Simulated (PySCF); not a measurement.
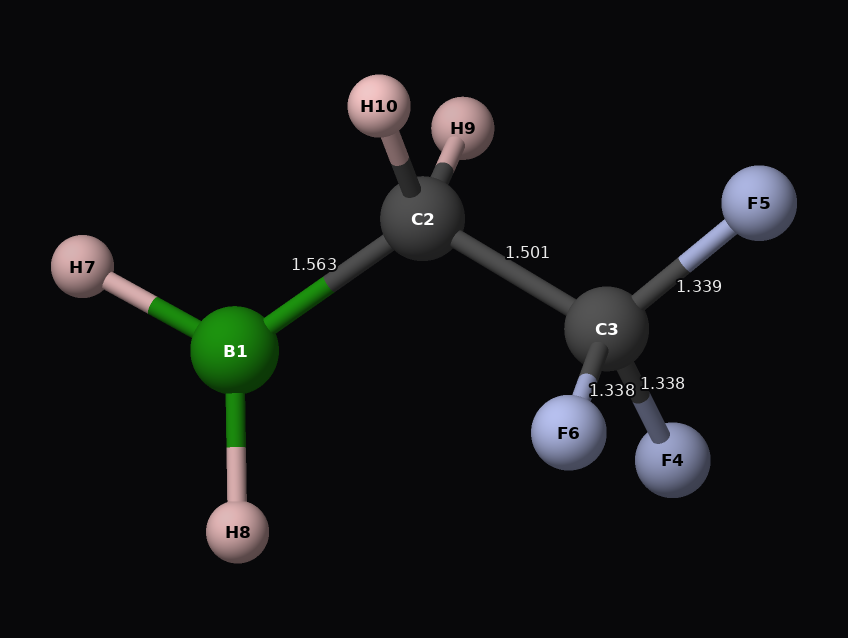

Bond lengths are marked in Å; every bond is drawn as one stick. Computed geometry: PBE0-D3(BJ)/def2-SVP optimisation. No frequency run is at hand to confirm it as a minimum.

### Assign a bond order to each marked bond.

B1–C2 single; C2–C3 single; C3–F4 single; C3–F5 single; C3–F6 single.

### Give the structure as SMILES.

BCC(F)(F)F

The PBE0-D3(BJ)/def2-SVP geometry optimisation behind this (10 atoms in its input) needed 40 s of wall time on one thread of Arm Neoverse V2, with a peak memory of 0.43 GiB. The host was shared with other jobs.
